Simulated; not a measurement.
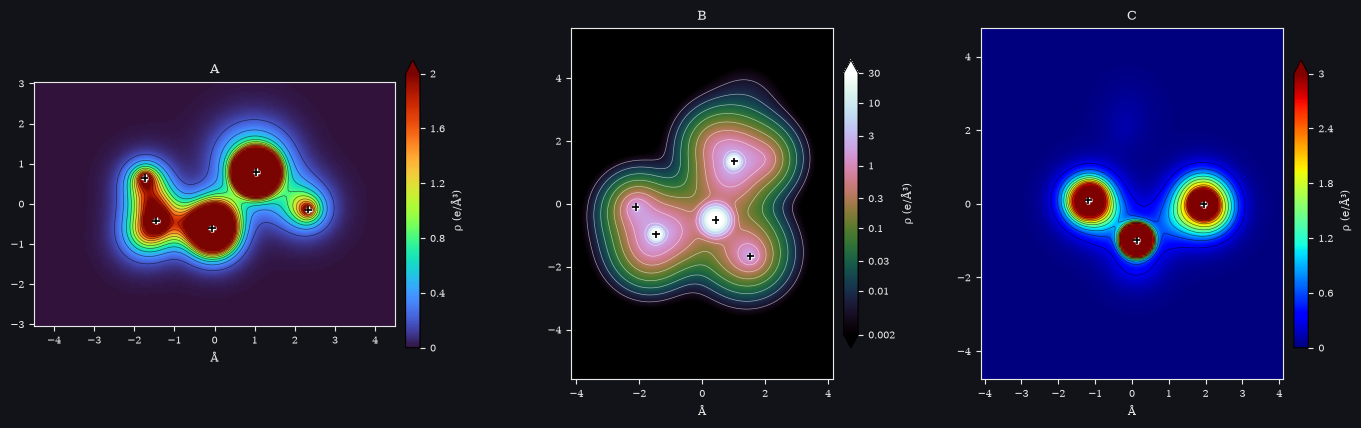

The electron density of 3 systems, each on a plane through atoms (crosses mark nuclei in the plane).

The calculation used RKS PBE0-D4/def2-TZVPP.

System 1: C₂H₉AlSi, the plane of atoms C3, Al1 and C5. The product side of a reaction path; geometry: PBE0-D4/def2-TZVP.

```json
{"atom": "Al", "x (Å)": "0.5156", "y (Å)": "-0.0073", "z (Å)": "-1.1358"}
{"atom": "Si", "x (Å)": "0.3498", "y (Å)": "-0.4232", "z (Å)": "2.0223"}
{"atom": "C", "x (Å)": "0.1248", "y (Å)": "-1.2141", "z (Å)": "0.3499"}
{"atom": "H", "x (Å)": "1.9504", "y (Å)": "-0.0759", "z (Å)": "-1.8212"}
{"atom": "C", "x (Å)": "-0.8150", "y (Å)": "1.2729", "z (Å)": "-1.7640"}
{"atom": "H", "x (Å)": "-0.5605", "y (Å)": "0.7486", "z (Å)": "2.1650"}
{"atom": "H", "x (Å)": "1.7447", "y (Å)": "0.0798", "z (Å)": "2.1788"}
{"atom": "H", "x (Å)": "0.0759", "y (Å)": "-1.3528", "z (Å)": "3.1533"}
{"atom": "H", "x (Å)": "-0.9171", "y (Å)": "-1.5496", "z (Å)": "0.2828"}
{"atom": "H", "x (Å)": "0.7714", "y (Å)": "-2.0968", "z (Å)": "0.2975"}
{"atom": "H", "x (Å)": "-0.3977", "y (Å)": "2.2841", "z (Å)": "-1.8078"}
{"atom": "H", "x (Å)": "-1.7089", "y (Å)": "1.3036", "z (Å)": "-1.1363"}
{"atom": "H", "x (Å)": "-1.1332", "y (Å)": "1.0306", "z (Å)": "-2.7842"}
```

System 2: ClH₄NSi···H₂···H₂O, the plane of atoms Cl5, Si1 and N7. The product side of a reaction path; geometry: PBE0-D4/def2-TZVP.

```tsv
atom	x (Å)	y (Å)	z (Å)
Si	-1.5575	0.5221	-0.6112
H	1.9160	-1.9075	-1.0565
H	-1.7699	-0.7141	-1.3913
H	-2.3799	1.6607	-1.0724
Cl	-2.2166	0.1140	1.3074
H	0.8102	0.1727	1.2521
N	0.0951	0.9334	-0.6530
H	1.8656	-1.7015	-0.3370
O	1.3287	-0.4433	1.7860
H	0.7927	0.2860	-0.9830
H	0.4159	1.8869	-0.6527
H	0.6996	-0.8094	2.4117
```

System 3: CH₄GeO···H₂, the plane of atoms O3, C4 and H7. The product side of a reaction path; geometry: PBE0-D4/def2-TZVP.

| atom | x (Å) | y (Å) | z (Å) |
| --- | --- | --- | --- |
| Ge | -0.8010 | -0.6674 | 1.0611 |
| H | -2.4091 | -0.6763 | -1.1073 |
| O | 0.6549 | -0.4584 | 0.0479 |
| C | 1.3925 | 0.7388 | 0.0896 |
| H | -2.5740 | 0.0101 | -0.8487 |
| H | -1.0723 | -2.1335 | 0.4811 |
| H | 0.9966 | 1.4542 | 0.8236 |
| H | 1.3797 | 1.2142 | -0.8963 |
| H | 2.4325 | 0.5183 | 0.3491 |

Q: Match each panel to its system.

A: Panel A is system 3, CH₄GeO···H₂: the plane holds Ge, O, C and H. C–O (1.41 Å): ρ at the midpoint is about 2.1 e/Å³, with its minimum of 1.8 e/Å³ about 0.5 Å from C. Panel B is system 1, C₂H₉AlSi: the plane holds Al, C and H. C–Al (1.95 Å): ρ at the midpoint is about 0.73 e/Å³. Panel C is system 2, ClH₄NSi···H₂···H₂O: the plane holds Si, Cl and N. Si–N (1.70 Å): ρ is about 1.2 e/Å³ halfway.

Cost: 3 timed runs behind this (PBE0-D4/def2-TZVPP; inputs of 9 to 13 atoms) took 1.8 to 5 s of wall time each, on 4 threads of various Arm Neoverse processors. Launch command: `dft run in.yaml --threads 4 --pin off --events-out ev --progress --plain --max-ram 9574MiB`. The hosts were shared, so the times are rough. The program was a development build.
